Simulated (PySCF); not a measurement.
# MgO (SMILES [O]=[Mg]) at PBE0/6-31G(d) (spherical functions)

Aim: the vertical ionisation energy of MgO at PBE0/6-31G* (spherical functions), from 2 runs. 

Program for the calculation: PySCF 2.14.0.

**1. The structure to begin with**

The species is MgO (2 atoms), meant as a singlet with charge 0. SMILES: `[O]=[Mg]`. Geometry: a GFN2-xTB relaxation, a rough one for these elements and not checked as a minimum.

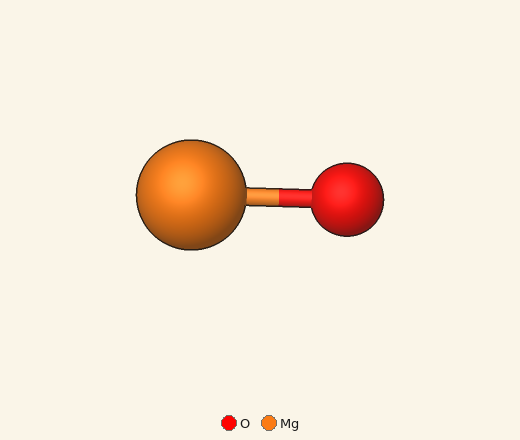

The structure, seen from a chosen angle (oxygen red, magnesium orange).

**2. A single-point energy at PBE0/6-31G(d) (spherical functions)**

File start.xyz:

```xyz
2
MgO
O      0.000000     0.000000     0.000000
Mg     0.000000     0.000000     1.641970
```

File calc.py:

```python
from pyscf import gto, dft

mol = gto.M(
    atom='start.xyz',
    verbose=3,
    basis='6-31g*',
    max_memory=1860,
)

mf = dft.RKS(mol, xc='pbe0')
mf.conv_tol = 1e-10
mf.grids.level = 6
mf.kernel()
if not mf.converged:
    mf = mf.newton().run(mf.mo_coeff, mf.mo_occ)

e_tot = mf.e_tot
print('Final energy', e_tot)
```

Run with:

```bash
$ OMP_NUM_THREADS=1 python calc.py
```

Log:

```text
converged SCF energy = -274.994744340301
Final energy -274.99474434030054
```

It took 3.6 s on 1 thread of Arm Neoverse V1, shared host; peak memory 0.21 GiB.

**3. The doublet cation at the same level**

File input.py:

```python
from pyscf import gto, dft

mol = gto.M(
    atom=[
    ('O', (0.000000, 0.000000, 0.000000)),
    ('Mg', (0.000000, 0.000000, 1.641970)),
],
    spin=1,
    max_memory=1860,
    basis='6-31g*',
    charge=1,
    verbose=3,
)

mf = dft.UKS(mol)
mf.xc = 'pbe0'
mf.grids.level = 6
mf.conv_tol = 1e-10
mf.kernel()
if not mf.converged:
    mf = mf.newton().run(mf.mo_coeff, mf.mo_occ)

energy = mf.e_tot
print(f'total energy: {energy:.8f} hartree')
```

Run with:

```bash
$ OMP_NUM_THREADS=1 python input.py
```

Log:

```text
converged SCF energy = -274.712384545914  <S^2> = 0.75704916  2S+1 = 2.0070368
total energy: -274.71238455 hartree
```

It took 4.5 s on 1 thread of Arm Neoverse V1, shared host; peak memory 0.22 GiB.

**4. Summary of results**

Level: PBE0/6-31G* (spherical functions).

```
                                          quantity          value
                         singlet MgO: total energy  -274.99474 Eh
                        singlet MgO: dipole moment         6.57 D
                          singlet MgO: HOMO energy       -6.12 eV
                          singlet MgO: LUMO energy       -3.41 eV
                        singlet MgO: HOMO–LUMO gap        2.70 eV
                      doublet cation: total energy  -274.71238 Eh
doublet cation: HOMO energy (highest over α and β)      -14.05 eV
 doublet cation: LUMO energy (lowest over α and β)       -9.64 eV
                              doublet cation: ⟨S²⟩          0.757
vertical ionisation energy (to the doublet cation)       7.683 eV
```

The vertical ionisation energy comes to 7.68 eV (177 kcal/mol). The negative HOMO energy of the first species, 6.12 eV, lies 1.57 eV below that difference.
